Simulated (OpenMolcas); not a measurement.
# [CuN3H9Cl3]− (mer-[CuCl3(NH3)3]-), step by step

Aim: a series of 10 runs (ROHF/ANO-RCC-MB, CASSCF(9,5)/ANO-RCC-VDZ, CASPT2(9,5)/ANO-RCC-VDZ, PC-NEVPT2(9,5)/ANO-RCC-VDZ, MC-PDFT[tLSDA](9,5)/ANO-RCC-VDZ, SC-NEVPT2(9,5)/ANO-RCC-VDZ, CASPT2[IPEA 0](9,5)/ANO-RCC-VDZ) of [CuN3H9Cl3]− (mer-[CuCl3(NH3)3]-). 

The calculation is run with OpenMolcas 26.06.

## (1) The structure to begin with

The species is [CuN3H9Cl3]− (16 atoms), meant as a doublet with charge -1. As SMILES, `[NH3]->[Cu-](<-[NH3])(<-[NH3])([Cl])([Cl])[Cl]`. Geometry: a GFN2-xTB relaxation, a rough one for these elements and not checked as a minimum.

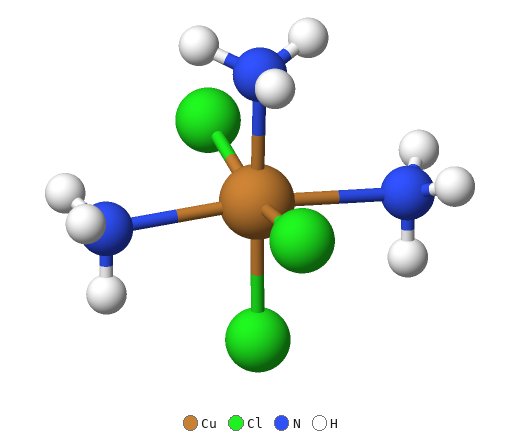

Viewed from a chosen angle; copper orange, chlorine green, nitrogen blue, hydrogen white.

## (2) A single-point energy at ROHF/ANO-RCC-MB (DKH2) (run 1)

geom.xyz

```xyz
16

Cu     0.352480    -0.005520     0.003220
Cl     0.006910    -0.003870     2.352600
Cl    -0.006890    -0.078670    -2.321660
Cl     2.581540     0.041440     0.008980
N     -1.708250     0.004780     0.030650
H     -2.042060    -0.788900    -0.495690
H     -2.041160     0.865490    -0.376870
H     -1.899630    -0.059490     1.024530
N      0.477520     2.338750    -0.027580
H      0.188120     2.766110    -0.896760
H      1.490170     2.338910     0.027860
H      0.094540     2.826090     0.770590
N      0.543810    -2.334050    -0.010650
H      0.310030    -2.697060    -0.924950
H      0.103400    -2.868310     0.725500
H      1.549490    -2.345700     0.110220
```

step1.input

```
&GATEWAY
  Coord = geom.xyz
  Basis = ANO-RCC-MB
  Group = NoSym

&SEWARD

&SCF
  UHF
  Charge = -1
  Spin = 2
  PrOrbitals = 1 1

&RASSCF
  FileOrb = $Project.UnaOrb
  Spin = 2
  Nactel = 1 0 0
  Inactive = 55
  Ras2 = 1
  OutOrbitals = Canonical
  OrbListing = Few
```

Started as:

```
$ export MOLCAS_MEM=1860
$ pymolcas step1.input > step1.log
```

The log of the run:

```text
--- Start Module: gateway ---
[...]
--- Stop Module: gateway /rc=_RC_ALL_IS_WELL_ ---
[...]
      Basis functions           69
[...]
--- Start Module: scf ---
[...]
       Convergence after  27 Iterations
[...]
::    Total SCF energy                              -3204.4903150791
[...]
      Total spin, S                                     0.5003010307
[...]
--- Stop Module: scf /rc=_RC_ALL_IS_WELL_ ---
[...]
--- Start Module: rasscf ---
[...]
      Number of active orbitals                  1
[...]
      Spin quantum number                      0.5
[...]
      Active orbitals                            1
[...]
      Number of CSFs                             1
[...]
      Number of root(s) required                 1
[...]
      Convergence after  7 iterations
[...]
      printout of CI-coefficients larger than  0.05 for root  1
      energy=   -3204.490167
      conf/sym  1     Coeff  Weight
             1  u   1.00000 1.00000
      Natural orbitals and occupation numbers for root  1
      sym 1:   1.000000
      ************************************************************************************************************************
      *                                                    Final results                                                     *
[...]
::    RASSCF root number  1 Total energy:  -3204.49016746
[...]
      Total electronic charge=  111.000000
      Total            charge=   -1.000000
[...]
      Dipole Moment (debye):
      Origin of the operator (angstrom)=    0.4594   -0.0074    0.0067
                   X= -6.2371E+00               Y=  5.0124E-02               Z=  1.2505E-02           Total=  6.2373E+00
      Center of Charge (angstrom)
[...]
--- Stop Module: rasscf /rc=_RC_ALL_IS_WELL_ ---
[...]
```

Wall time 22 s (1 thread of Arm Neoverse V2, shared host); peak memory 0.45 GiB.

## (3) The vertical excitations at CASSCF(9,5)/ANO-RCC-VDZ (DKH2, RICD fitting, 5 states averaged) (run 2)

geom.xyz is that of step 2.

step2.inp

```
&GATEWAY
 Coord = geom.xyz
 Basis = ANO-RCC-MB
 Group = NoSym

&SEWARD

&RASSCF
 FileOrb = $CurrDir/step1.RasOrb
 Alter = 4
 1 34 52
 1 35 53
 1 36 54
 1 37 55
 Spin = 2
 Nactel = 9 0 0
 Inactive = 51
 Ras2 = 5
 CIRoot = 5 5 1
 OrbListing = Nothing
>>> COPY $Project.RunFile RUNFIL1
>>> COPY $Project.RasOrb INPORB

&GATEWAY
 Coord = geom.xyz
 Basis = ANO-RCC-VDZ
 Group = NoSym
 RICD

&SEWARD
>>> COPY $Project.RunFile RUNFIL2

&EXPBAS

&RASSCF
 FileOrb = $Project.ExpOrb
 Spin = 2
 Nactel = 9 0 0
 Inactive = 51
 Ras2 = 5
 CIRoot = 5 5 1
 OrbListing = Few
```

Started as:

```
$ export MOLCAS_MEM=1860
$ pymolcas step2.inp > step2.log
```

The log of the run:

```text
--- Start Module: gateway ---
[...]
--- Stop Module: gateway /rc=_RC_ALL_IS_WELL_ ---
[...]
      Basis functions           69
[...]
      Number of active orbitals                  5
[...]
      Spin quantum number                      0.5
[...]
      Active orbitals                            5
[...]
      Number of CSFs                             5
[...]
      Number of root(s) required                 5
[...]
      Convergence after 14 iterations
[...]
      printout of CI-coefficients larger than  0.05 for root  1
      energy=   -3204.489751
      conf/sym  11111     Coeff  Weight
             1  2222u   0.99757 0.99514
             4  2u222   0.06848 0.00469
[...]
      Natural orbitals and occupation numbers for root  1
      sym 1:   2.000000   2.000000   2.000000   2.000000   1.000000
      Natural orbitals and occupation numbers for root  2
      sym 1:   2.000000   2.000000   1.000000   2.000000   2.000000
      Natural orbitals and occupation numbers for root  3
      sym 1:   1.000000   2.000000   2.000000   2.000000   2.000000
[...]
::    RASSCF root number  1 Total energy:  -3204.48975072
::    RASSCF root number  2 Total energy:  -3204.46699701
[...]
      Basis functions          111
[...]
--- Start Module: expbas ---
[...]
--- Stop Module: expbas /rc=_RC_ALL_IS_WELL_ ---
--- Start Module: rasscf ---
[...]
      Convergence after 17 iterations
[...]
      Natural orbitals and occupation numbers for root  2
      sym 1:   2.000000   2.000000   1.000000   2.000000   2.000000
      Natural orbitals and occupation numbers for root  3
      sym 1:   1.000000   2.000000   2.000000   2.000000   2.000000
      Natural orbitals and occupation numbers for root  4
      sym 1:   2.000000   1.000000   2.000000   2.000000   2.000000
      Natural orbitals and occupation numbers for root  5
      sym 1:   2.000000   2.000000   2.000000   1.000000   2.000000
      ************************************************************************************************************************
      *                                                    Final results                                                     *
[...]
::    RASSCF root number  2 Total energy:  -3204.77865295
::    RASSCF root number  3 Total energy:  -3204.76272315
::    RASSCF root number  4 Total energy:  -3204.76108170
::    RASSCF root number  5 Total energy:  -3204.75987198
[...]
      Total electronic charge=  111.000000
      Total            charge=   -1.000000
[...]
      Dipole Moment (debye):
      Origin of the operator (angstrom)=    0.4594   -0.0074    0.0067
                   X= -6.2392E+00               Y=  7.8460E-02               Z= -4.6804E-02           Total=  6.2399E+00
      Center of Charge (angstrom)
[...]
--- Stop Module: rasscf /rc=_RC_ALL_IS_WELL_ ---
[...]
```

It took 40 s on 1 thread of Arm Neoverse V2, shared host; peak memory 0.46 GiB.

The roots found:

| excited state | energy (eV) |
| --- | --- |
| 1 | 0.404 |
| 2 | 0.837 |
| 3 | 0.882 |
| 4 | 0.915 |

Run 3 isn't shown in full; the table further down has it.

## (4) A calculation of the kind “magnetism” at CASPT2(9,5)/ANO-RCC-VDZ (DKH2, RICD fitting, ipea shift 0.25 Eh, multiplet size 2, pt2 variant XMS, 5 states averaged) (run 4)

geom.xyz is that of step 3.

step4.input

```
>>> EXPORT MOLCAS_PRINT=2

&GATEWAY
 Coord=geom.xyz
 Basis=ANO-RCC-VDZ
 Group=NoSym
 RICD
 AMFI
 AngMom=0.0 0.0 0.0

&SEWARD

&RASSCF
 FileOrb=$CurrDir/step2.RasOrb
 Spin=2
 Nactel=9 0 0
 Inactive=51
 Ras2=5
 CIRoot=5 5 1
 OrbListing=Few

&CASPT2
 XMultistate=all
 Imaginary=0.2
>>> COPY $Project.JobMix JOB001

&RASSI
 NrOfJobIphs=1 all
 SpinOrbit
 EJob
 MEES
 EPRG=1.0
 Properties=3
 'ANGMOM' 1
 'ANGMOM' 2
 'ANGMOM' 3

&SINGLE_ANISO
 MLTP=1
 2
 TINT=0 300 4
```

Started as:

```
$ export MOLCAS_MEM=1860
$ pymolcas step4.input > step4.log
```

The log of the run:

```text
--- Start Module: gateway ---
[...]
--- Stop Module: gateway /rc=_RC_ALL_IS_WELL_ ---
[...]
      Basis functions          111
[...]
      Number of active orbitals                  5
[...]
      Spin quantum number                      0.5
[...]
      Active orbitals                            5
[...]
      Number of CSFs                             5
[...]
      Number of root(s) required                 5
[...]
      Convergence after  4 iterations
[...]
      printout of CI-coefficients larger than  0.05 for root  1
      energy=   -3204.793484
      conf/sym  11111     Coeff  Weight
             1  2222u   0.76041 0.57823
             2  222u2  -0.18244 0.03328
             3  22u22  -0.28209 0.07958
             4  2u222  -0.42353 0.17937
             5  u2222   0.35991 0.12954
[...]
      Natural orbitals and occupation numbers for root  1
      sym 1:   2.000000   2.000000   2.000000   2.000000   1.000000
      Natural orbitals and occupation numbers for root  2
      sym 1:   2.000000   2.000000   1.000000   2.000000   2.000000
      Natural orbitals and occupation numbers for root  3
      sym 1:   1.000000   2.000000   2.000000   2.000000   2.000000
      Natural orbitals and occupation numbers for root  4
      sym 1:   2.000000   1.000000   2.000000   2.000000   2.000000
      Natural orbitals and occupation numbers for root  5
      sym 1:   2.000000   2.000000   2.000000   1.000000   2.000000
      ************************************************************************************************************************
      *                                                    Final results                                                     *
[...]
::    RASSCF root number  1 Total energy:  -3204.79348358
::    RASSCF root number  2 Total energy:  -3204.77865297
[...]
      Total electronic charge=  111.000000
      Total            charge=   -1.000000
[...]
      Dipole Moment (debye):
      Origin of the operator (angstrom)=    0.4594   -0.0074    0.0067
                   X= -6.2392E+00               Y=  7.8464E-02               Z= -4.6806E-02           Total=  6.2399E+00
      Center of Charge (angstrom)
[...]
--- Start Module: rassi ---
[...]
::    SO-RASSI State    7     Total energy:   -3205.62157947471451
::    SO-RASSI State    8     Total energy:   -3205.62157947471451
::    SO-RASSI State    9     Total energy:   -3205.61898447996737
::    SO-RASSI State   10     Total energy:   -3205.61898447996737
   Eigenvalues of complex Hamiltonian:
   -----------------------------------
  (Shifted by EMIN (a.u.) =      -3205.6734861972)
 SO State       Relative EMIN(au)   Rel lowest level(eV)    D:o, cm**(-1)
     1            -0.0004010858        0.0000000000              0.0000
     2            -0.0004010858        0.0000000000              0.0000
     3             0.0223605158        0.6193747346           4995.5941
     4             0.0223605158        0.6193747346           4995.5941
     5             0.0458632614        1.2589170214          10153.8505
     6             0.0458632614        1.2589170214          10153.8505
     7             0.0519067224        1.4233679746          11480.2369
     8             0.0519067224        1.4233679746          11480.2369
     9             0.0545017172        1.4939813789          12049.7725
    10             0.0545017172        1.4939813789          12049.7725
[...]
--- Stop Module: rassi /rc=_RC_ALL_IS_WELL_ ---
--- Start Module: single_aniso ---
[...]
--- Stop Module: single_aniso /rc=_RC_ALL_IS_WELL_ ---
[...]
```

It took 24 s on 1 thread of Arm Neoverse V2, shared host; peak memory 0.16 GiB.

The roots found:

```
excited state  energy (eV)  strength    label
            1        0.627    0.0000  doublet
            2        1.291    0.0000  doublet
            3        1.397    0.0000  doublet
            4        1.426    0.0000  doublet
```

Runs 5 to 9 aren't shown in full; the table further down has their settings and results.

## (5) The vertical excitations at CASPT2[IPEA 0](9,5)/ANO-RCC-VDZ (DKH2, RICD fitting, fock type G2, ipea shift 0 Eh, pt2 variant XDW, real shift 0.1 Eh) (run 10)

geom.xyz is that of step 4.

step10.inp

```
&GATEWAY
 Coord=geom.xyz
 Basis=ANO-RCC-VDZ
 Group=NoSym
 RICD

&SEWARD

&RASSCF
 FileOrb=$CurrDir/step2.RasOrb
 Spin=2
 Nactel=9 0 0
 Inactive=51
 Ras2=5
 CIRoot=5 5 1
 OrbListing=Few

&CASPT2
 XMultistate=all
 DWMS=1
 DWType=1
 IPEA=0
 Shift=0.1
 FockType=G2
```

Started as:

```
$ export MOLCAS_MEM=1860
$ pymolcas step10.inp > step10.log
```

The log of the run:

```text
--- Start Module: gateway ---
[...]
--- Stop Module: gateway /rc=_RC_ALL_IS_WELL_ ---
[...]
--- Start Module: seward ---
[...]
      Basis functions          111
--- Stop Module: seward /rc=_RC_ALL_IS_WELL_ ---
[...]
--- Start Module: rasscf ---
[...]
      Number of active orbitals                  5
[...]
      Spin quantum number                      0.5
[...]
      Active orbitals                            5
[...]
      Number of CSFs                             5
[...]
      Number of root(s) required                 5
[...]
      Convergence after  4 iterations
[...]
      printout of CI-coefficients larger than  0.05 for root  1
      energy=   -3204.793484
      conf/sym  11111     Coeff  Weight
             1  2222u   0.76041 0.57823
             2  222u2  -0.18244 0.03328
             3  22u22  -0.28209 0.07958
             4  2u222  -0.42353 0.17937
             5  u2222   0.35991 0.12954
[...]
      Natural orbitals and occupation numbers for root  1
      sym 1:   2.000000   2.000000   2.000000   2.000000   1.000000
      Natural orbitals and occupation numbers for root  2
      sym 1:   2.000000   2.000000   1.000000   2.000000   2.000000
      Natural orbitals and occupation numbers for root  3
      sym 1:   1.000000   2.000000   2.000000   2.000000   2.000000
      Natural orbitals and occupation numbers for root  4
      sym 1:   2.000000   1.000000   2.000000   2.000000   2.000000
      Natural orbitals and occupation numbers for root  5
      sym 1:   2.000000   2.000000   2.000000   1.000000   2.000000
      ************************************************************************************************************************
      *                                                    Final results                                                     *
[...]
::    RASSCF root number  1 Total energy:  -3204.79348358
::    RASSCF root number  2 Total energy:  -3204.77865297
[...]
      Dipole Moment (debye):
      Origin of the operator (angstrom)=    0.4594   -0.0074    0.0067
                   X= -6.2445E+00               Y=  7.0852E-02               Z= -6.1054E-02           Total=  6.2452E+00
      Center of Charge (angstrom)
[...]
      Mulliken charges per centre and basis function type
      ---------------------------------------------------
[...]
::    XDW-CASPT2 Root  2     Total energy:  -3205.64566579
::    XDW-CASPT2 Root  3     Total energy:  -3205.62039024
::    XDW-CASPT2 Root  4     Total energy:  -3205.61611860
::    XDW-CASPT2 Root  5     Total energy:  -3205.61510676
[...]
--- Stop Module: caspt2 /rc=_RC_ALL_IS_WELL_ ---
[...]
```

It took 30 s on 1 thread of Arm Neoverse V2, shared host; peak memory 0.16 GiB.

The roots found:

```csv
excited state,energy (eV)
1,0.670
2,1.358
3,1.474
4,1.502
```

## (6) All runs side by side

```
run                                                                                                                    level  integral approximation       task   energy (Eh)  wall time
  1                                                                                                   ROHF/ANO-RCC-MB (DKH2)                    none     energy  -3204.490167       22 s
  2                                                          CASSCF(9,5)/ANO-RCC-VDZ (DKH2, RICD fitting, 5 states averaged)                    RICD    excited  -3204.793484       40 s
  3                                        CASSCF(9,5)/ANO-RCC-VDZ (DKH2, RICD fitting, multiplet size 2, 5 states averaged)                    RICD  magnetism  -3204.793484       12 s
  4   CASPT2(9,5)/ANO-RCC-VDZ (DKH2, RICD fitting, ipea shift 0.25 Eh, multiplet size 2, pt2 variant XMS, 5 states averaged)                    RICD  magnetism  -3205.673486       24 s
  5                             PC-NEVPT2(9,5)/ANO-RCC-VDZ (DKH2, RICD fitting, pt2 variant QD-PC-NEVPT2, 5 states averaged)                    RICD    excited  -3205.633512       18 s
  6                                                  MC-PDFT[tLSDA](9,5)/ANO-RCC-VDZ (DKH2, RICD fitting, 5 states averaged)                    RICD    excited  -3203.031517       18 s
  7                                         CASPT2(9,5)/ANO-RCC-VDZ (DKH2, RICD fitting, ipea shift 0.25 Eh, pt2 variant SS)                    RICD     energy  -3205.667358       14 s
  8                                                   SC-NEVPT2(9,5)/ANO-RCC-VDZ (DKH2, RICD fitting, pt2 variant SC-NEVPT2)                    RICD     energy  -3205.633419       13 s
  9   CASPT2(9,5)/ANO-RCC-VDZ (DKH2, RICD fitting, ipea shift 0.25 Eh, pt2 variant XMS, 5 states averaged, sigma2 shift 0.3)                    RICD    excited  -3205.673558       24 s
 10  CASPT2[IPEA 0](9,5)/ANO-RCC-VDZ (DKH2, RICD fitting, fock type G2, ipea shift 0 Eh, pt2 variant XDW, real shift 0.1 Eh)                    RICD    excited  -3205.670291       30 s
```

## (7) Summary of results

| quantity | value |
| --- | --- |
| run 10, CASPT2[IPEA 0](9,5)/ANO-RCC-VDZ: energy of the lowest of 5 roots | -3205.67029 Eh |
| run 10, CASPT2[IPEA 0](9,5)/ANO-RCC-VDZ: lowest excitation energy within this active space | 0.67 eV |

In run 1 the basis is minimal, so the values are rough. All runs together took 3.6 min, the longest 40 s.
